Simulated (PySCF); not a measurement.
```xyz
16
charge 0, multiplicity 1
O    -2.5567   -1.1642   -0.6148
C    -2.0411   -0.2067    0.2660
C    -0.5493   -0.0092    0.1461
C     0.2661   -1.0627   -0.2790
C     1.6467   -0.8972   -0.3702
C     2.2305    0.3233   -0.0335
C     1.4241    1.3793    0.3903
C     0.0433    1.2138    0.4750
H    -2.3274   -0.8911   -1.5102
H    -2.5473    0.7741    0.1620
H    -2.2809   -0.5684    1.2807
H    -0.2007   -2.0150   -0.5415
H     2.2721   -1.7287   -0.7050
H     3.3128    0.4539   -0.1059
H     1.8732    2.3416    0.6485
H    -0.5862    2.0490    0.7968
```

What structure does this define?

It has 16 atoms: 7 carbon, 8 hydrogen and 1 oxygen (C₇H₈O). Its SMILES string is `OCc1ccccc1`. Independent rings (smallest set): 1 of 6 members, 1 of them aromatic. Among its groups: alcohol. The point group is C1. Coordination: 1 O bent; 1 C tetrahedral; 6 C trigonal planar.

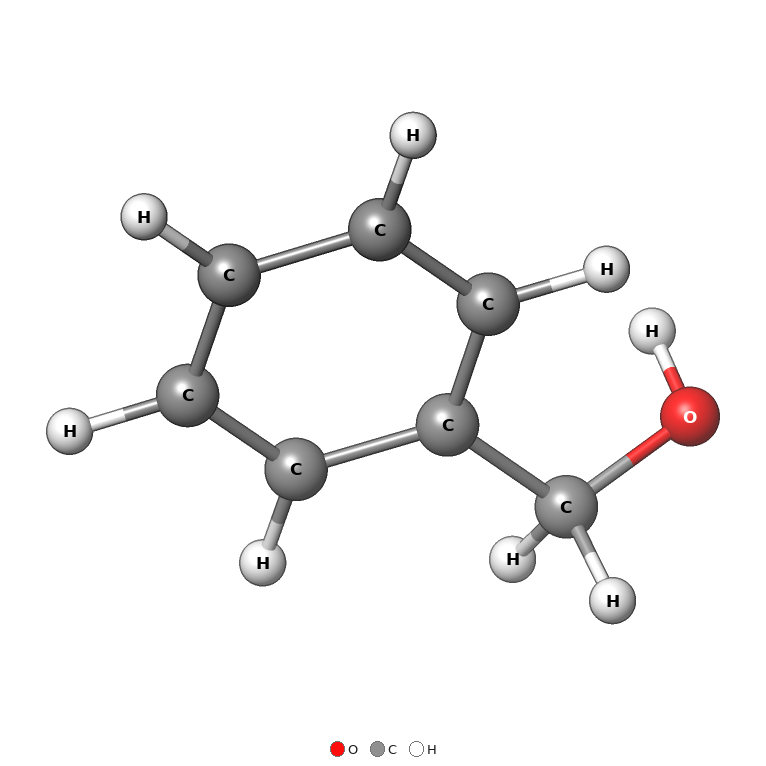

The picture comes from a calculation with PySCF.

Cost: the WP04/pcSseg-1 NMR shielding run behind this (16 atoms in its input) took 15 s of wall time on one thread of Intel Xeon 6975P-C, with a peak memory of 0.91 GiB. The host was shared, so the time is rough.
